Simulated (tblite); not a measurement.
**Frequency calculation, with input and output: CHF₃**

The run: frequency calculation of CHF₃, SMILES FC(F)F. Method and program: GFN2-xTB harmonic vibrations, gas phase (tblite 0.8.0).

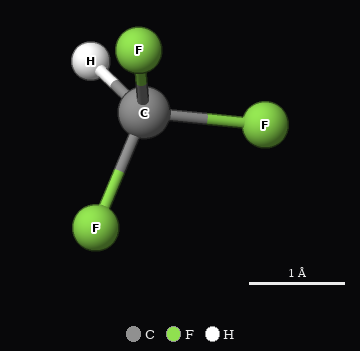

Figure 1. The structure as given in the input (ball-and-stick view, seen at a tilt). Bond lengths as drawn: C–F 1.33 Å and C–H 1.10 Å.

### The input
```
{"job": {"kind": "ir", "xc": "GFN2-xTB", "basis": "xTB"}, "charge": 0, "multiplicity": 1}
C      1.754493    -0.373938    -0.236794
F      1.440277    -1.498125    -0.869732
F      2.903313    -0.559229     0.402743
F      1.927846     0.582398    -1.141455
H      0.957040    -0.094518     0.473616
```

The first line tells a small driver script what to run in tblite; the rest is the geometry in Å.

Machine: 1 CPU thread, shared host.

Launch command:
```bash
OMP_NUM_THREADS=1 python <driver script> task.json out
```

### The program's output
```
mode    cm-1     km/mol
  1     449.7     13.42
  2     449.9     13.42
  3     617.5     42.88
  4    1054.8    124.73
  5    1089.0    294.17
  6    1089.1    294.45
  7    1244.3     44.65
  8    1244.6     44.49
  9    2895.2     25.52
ZPE 60.616  H(298)-E 72.602  G(298)-E -5.422 kJ/mol  S 261.69 J/(mol K)
```

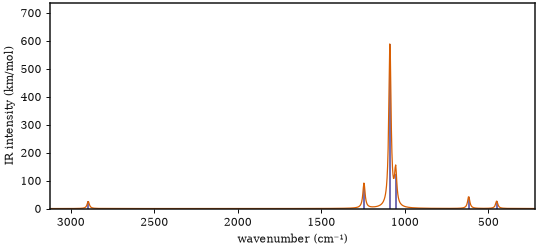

Figure 2. Harmonic infrared spectrum, unscaled: sticks (degenerate modes added up, dark ones marked on the axis) with a Lorentzian envelope of 16 cm⁻¹ full width, scaled to the tallest stick. 9 modes from 450 to 2895 cm⁻¹, none imaginary. The strongest line is at 1089 cm⁻¹ (589 km/mol). All modes, in cm⁻¹ (km/mol): 450 (13.4), 450 (13.4), 618 (43), 1055 (125), 1089 (294), 1089 (294), 1244 (45), 1245 (44), 2895 (26).

### Summary

- outcome: converged
- total energy: −458.4097 eV
- zero-point energy: 14.4880 kcal/mol
- peak memory: 1 GiB

Timing: the GFN2-xTB harmonic vibrations run behind this (5 atoms in its input) took 0.09 s on one thread of Arm Neoverse V1. The machine was shared with other jobs, which can slow a run.
